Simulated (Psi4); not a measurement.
## Single-point calculation, with input and output: O3 (part 1 of 2)

System: O3, multiplicity 3.
Method: OMP2/def2-TZVPP, UHF (Psi4 1.11).

The geometry is that of the parent species in another charge or spin state. The geometry comes from this level: PBE0-D4/def2-TZVP.

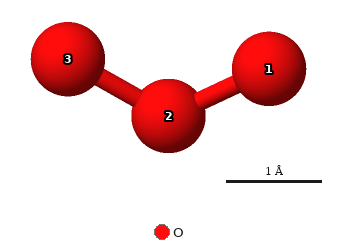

**Figure 1.** The structure (ball-and-stick view, seen at a tilt; atoms are numbered from 1 in the order of the input). Bond lengths as drawn: O–O 1.24 Å.

The input (calc.py):
```python
import psi4

psi4.set_memory('1600 MB')
psi4.set_num_threads(1)
psi4.core.set_output_file('o3.out', False)

geom = psi4.geometry("""
0 3
O      1.60381056    -1.01270423     0.77384285
O     -0.43255831    -0.60017702    -0.30122234
O     -1.17125225     1.61288125    -0.47262050
units au
symmetry c1
no_reorient
no_com
""")

options = {'basis': 'def2-TZVPP', 'reference': 'uhf', 'puream': True, 'e_convergence': 1e-09, 'd_convergence': 1e-08, 'scf_type': 'pk', 'num_frozen_docc': 3, 'maxiter': 100}
psi4.set_options(options)

energy_value = psi4.energy('omp2')
print('E =', round(energy_value, 9))
```

Hardware: 1 thread of AMD EPYC (Zen 3), 128 GiB of memory available, shared host.

Launch command:
```bash
python calc.py
```

Output:
```
=> Loading Basis Set <=

    Name: DEF2-TZVPP
    Role: ORBITAL
    Keyword: BASIS

         ---------------------------------------------------------
                                   SCF
                              UHF Reference
                        1 Threads,   1525 MiB Core
         ---------------------------------------------------------

  ==> Geometry <==

    Molecular point group: c1
    Full point group: C1

    Geometry (in Bohr), charge = 0, multiplicity = 3:

       Center              X                  Y                   Z               Mass
    ------------   -----------------  -----------------  -----------------  -----------------
         O            1.603810560000    -1.012704230000     0.773842850000    15.994914619570
         O           -0.432558310000    -0.600177020000    -0.301222340000    15.994914619570
         O           -1.171252250000     1.612881250000    -0.472620500000    15.994914619570

  Running in c1 symmetry.

  Rotational constants: A =      3.93245  B =      0.46614  C =      0.41674 [cm^-1]
  Rotational constants: A = 117891.98521  B =  13974.45958  C =  12493.52543 [MHz]
  Nuclear repulsion =   70.641648351295615

  Charge       = 0
  Multiplicity = 3
  Electrons    = 24
  Nalpha       = 13
  Nbeta        = 11

  ==> Algorithm <==

  SCF Algorithm Type is PK.
  DIIS enabled.
  MOM disabled.
  Fractional occupation disabled.
  Guess Type is SAD.
  Energy threshold   = 1.00e-09
  Density threshold  = 1.00e-08
  Integral threshold = 1.00e-12

  ==> Primary Basis <==

  Basis Set: DEF2-TZVPP
    Blend: DEF2-TZVPP
    Number of shells: 33
    Number of basis functions: 93
    Number of Cartesian functions: 108
    Spherical Harmonics?: true
    Max angular momentum: 3

  ==> Integral Setup <==

  Using in-core PK algorithm.
   Calculation information:
      Number of atoms:                   3
      Number of AO shells:              33
      Number of primitives:             60
      Number of atomic orbitals:       108
      Number of basis functions:        93

      Integral cutoff                 1.00e-12
      Number of threads:                 1

  Performing in-core PK
  Using 19110012 doubles for integral storage.
  We computed 151303 shell quartets total.
  Whereas there are 157641 unique shell quartets.

  ==> DiskJK: Disk-Based J/K Matrices <==

    J tasked:                  Yes
    K tasked:                  Yes
    wK tasked:                  No
    Memory [MiB]:             1144
    Schwarz Cutoff:          1E-12

  Minimum eigenvalue in the overlap matrix is 2.1423831207E-03.
  Reciprocal condition number of the overlap matrix is 4.1417301528E-04.
    Using symmetric orthogonalization.

  ==> Pre-Iterations <==

  SCF Guess: Superposition of Atomic Densities via on-the-fly atomic UHF (no occupation information).

   -------------------------
    Irrep   Nso     Nmo
   -------------------------
     A         93      93
   -------------------------
    Total      93      93
   -------------------------

  ==> Iterations <==

                        Total Energy        Delta E     RMS |[F,P]|

   @UHF iter SAD:  -223.78101863030116   -2.23781e+02   0.00000e+00
   @UHF iter   1:  -224.19674488250249   -4.15726e-01   6.44179e-03 ADIIS/DIIS
   @UHF iter   2:  -224.26495874532711   -6.82139e-02   5.34206e-03 ADIIS/DIIS
   @UHF iter   3:  -224.33805550511647   -7.30968e-02   8.06782e-04 ADIIS/DIIS
   @UHF iter   4:  -224.34246896313630   -4.41346e-03   3.34489e-04 ADIIS/DIIS
   @UHF iter   5:  -224.34368692203572   -1.21796e-03   1.51867e-04 ADIIS/DIIS
   @UHF iter   6:  -224.34401579058516   -3.28869e-04   7.16336e-05 DIIS
   @UHF iter   7:  -224.34411803436464   -1.02244e-04   3.70081e-05 DIIS
   @UHF iter   8:  -224.34415211334186   -3.40790e-05   1.37021e-05 DIIS
   @UHF iter   9:  -224.34415615882830   -4.04549e-06   5.04093e-06 DIIS
   @UHF iter  10:  -224.34415668338261   -5.24554e-07   2.22162e-06 DIIS
   @UHF iter  11:  -224.34415676212728   -7.87447e-08   1.43579e-06 DIIS
   @UHF iter  12:  -224.34415677896749   -1.68402e-08   5.56561e-07 DIIS
   @UHF iter  13:  -224.34415678933453   -1.03670e-08   6.30264e-07 DIIS
   @UHF iter  14:  -224.34415678401643    5.31810e-09   5.47107e-07 DIIS
   @UHF iter  15:  -224.34415677279770    1.12187e-08   2.27809e-07 DIIS
   @UHF iter  16:  -224.34415677242899    3.68715e-10   1.13804e-07 DIIS
   @UHF iter  17:  -224.34415677261728   -1.88294e-10   4.97994e-08 DIIS
   @UHF iter  18:  -224.34415677266699   -4.97096e-11   2.24517e-08 DIIS
   @UHF iter  19:  -224.34415677267640   -9.40759e-12   8.71326e-09 DIIS
  Energy and wave function converged.

  ==> Post-Iterations <==

   @Spin Contamination Metric:   7.497329652E-02
   @S^2 Expected:                2.000000000E+00
   @S^2 Observed:                2.074973297E+00
   @S   Expected:                1.000000000E+00
   @S   Observed:                1.000000000E+00

    Orbital Energies [Eh]
    ---------------------

    Alpha Occupied:

       1A    -20.895166     2A    -20.707217     3A    -20.707183
       4A     -1.818059     5A     -1.492530     6A     -1.153267
       7A     -0.937091     8A     -0.873454     9A     -0.838835
      10A     -0.648201    11A     -0.610856    12A     -0.600368
      13A     -0.521298

    Alpha Virtual:

      14A      0.288418    15A      0.356778    16A      0.433032
      17A      0.495778    18A      0.508240    19A      0.558904
      20A      0.602888    21A      0.608290    22A      0.608601
      23A      0.630475    24A      0.637194    25A      0.698380
      26A      0.867592    27A      0.910156    28A      1.378929
      29A      1.409075    30A      1.417060    31A      1.681180
      32A      1.715172    33A      1.742207    34A      1.762056
      35A      2.005780    36A      2.079334    37A      2.201164
      38A      2.255694    39A      2.257006    40A      2.463340
      41A      2.478318    42A      2.584765    43A      2.708657
      44A      2.782631    45A      2.931643    46A      2.938701
      47A      2.997118    48A      3.095470    49A      3.150378
      50A      3.199786    51A      3.323568    52A      3.344680
      53A      4.490960    54A      4.663360    55A      4.849346
      56A      4.869044    57A      4.929998    58A      5.002706
      59A      5.064549    60A      5.137738    61A      5.330742
      62A      5.480727    63A      5.483323    64A      5.487514
      65A      5.510244    66A      5.610789    67A      5.860001
      68A      5.892736    69A      6.119914    70A      6.409157
      71A      6.519915    72A      6.598324    73A      6.610938
      74A      6.660169    75A      6.729324    76A      6.763289
      77A      6.771957    78A      6.825913    79A      6.846590
      80A      6.861335    81A      6.866733    82A      7.024623
      83A      7.346328    84A      7.512419    85A      7.580605
      86A      7.711005    87A      7.943202    88A      8.031206
      89A      8.889198    90A      9.332197    91A     44.589291
      92A     44.830438    93A     45.348505

    Beta Occupied:

       1A    -20.848848     2A    -20.672980     3A    -20.672883
       4A     -1.721862     5A     -1.401473     6A     -0.977310
       7A     -0.764526     8A     -0.756872     9A     -0.724352
      10A     -0.459790    11A     -0.424857

    Beta Virtual:

      12A     -0.048360    13A      0.052923    14A      0.329772
      15A      0.397520    16A      0.458444    17A      0.530827
      18A      0.562430    19A      0.564695    20A      0.633278
      21A      0.635065    22A      0.637782    23A      0.650719
      24A      0.680890    25A      0.737816    26A      0.880973
      27A      0.919381    28A      1.415611    29A      1.448918
      30A      1.455061    31A      1.725609    32A      1.772095
      33A      1.777601    34A      1.834503    35A      2.027056
      36A      2.140656    37A      2.239235    38A      2.276855
      39A      2.309412    40A      2.491285    41A      2.509514
      42A      2.643688    43A      2.800365    44A      2.840391
      45A      2.971907    46A      3.017087    47A      3.056882
      48A      3.126481    49A      3.227571    50A      3.236084
      51A      3.343362    52A      3.398703    53A      4.515640
      54A      4.683601    55A      4.882770    56A      4.890805
      57A      4.948976    58A      5.041355    59A      5.100510
      60A      5.171236    61A      5.374812    62A      5.518488
      63A      5.520640    64A      5.531351    65A      5.554290
      66A      5.646551    67A      5.898431    68A      5.928684
      69A      6.156522    70A      6.446959    71A      6.608116
      72A      6.676609    73A      6.677573    74A      6.745826
      75A      6.800647    76A      6.832745    77A      6.838268
      78A      6.856768    79A      6.905765    80A      6.913769
      81A      6.916874    82A      7.071463    83A      7.388166
      84A      7.539076    85A      7.608836    86A      7.731915
      87A      7.967204    88A      8.059713    89A      8.909471
      90A      9.353666    91A     44.612140    92A     44.850258
      93A     45.373501

    Final Occupation by Irrep:
              A
    DOCC [    11 ]
    SOCC [     2 ]
    NA   [    13 ]
    NB   [    11 ]

  @UHF Final Energy:  -224.34415677267640

   => Energetics <=

    Nuclear Repulsion Energy =             70.6416483512956148
    One-Electron Energy =                -448.7423346657921002
    Two-Electron Energy =                 153.7565295418201003
    Total Energy =                       -224.3441567726763992

  UHF NO Occupations:
  HONO-2 :   11  A 1.9785816
  HONO-1 :   12  A 1.0000000
  HONO-0 :   13  A 1.0000000
  LUNO+0 :   14  A 0.0214184
  LUNO+1 :   15  A 0.0049081
  LUNO+2 :   16  A 0.0045717
  LUNO+3 :   17  A 0.0039699

Computation Completed

Properties will be evaluated at   0.000000,   0.000000,   0.000000 [a0]

Properties computed using the SCF density matrix

 Multipole Moments:

 ------------------------------------------------------------------------------------
     Multipole            Electronic (a.u.)      Nuclear  (a.u.)        Total (a.u.)
 ------------------------------------------------------------------------------------

 L = 1.  Multiply by 2.5417464519 to convert [e a0] to [Debye]
 Dipole X            :         -0.1298942            0.0000000           -0.1298942
 Dipole Y            :         -0.1801703            0.0000000           -0.1801703
 Dipole Z            :         -0.0904488            0.0000001           -0.0904487
 Magnitude           :                                                    0.2398225

 ------------------------------------------------------------------------------------

	total time  =          4 seconds =       0.07 minutes
  Constructing Basis Sets for DFOCC...

   => Loading Basis Set <=

    Name: (DEF2-TZVPP AUX)
    Role: JKFIT
    Keyword: DF_BASIS_SCF

   => Loading Basis Set <=

    Name: (DEF2-TZVPP AUX)
    Role: RIFIT
    Keyword: DF_BASIS_CC
```

The Psi4 run behind this (3 atoms in its input) needed 33 s of wall time on one thread of AMD EPYC 7R43 (Zen 3). The machine was shared with other jobs, which can slow a run.
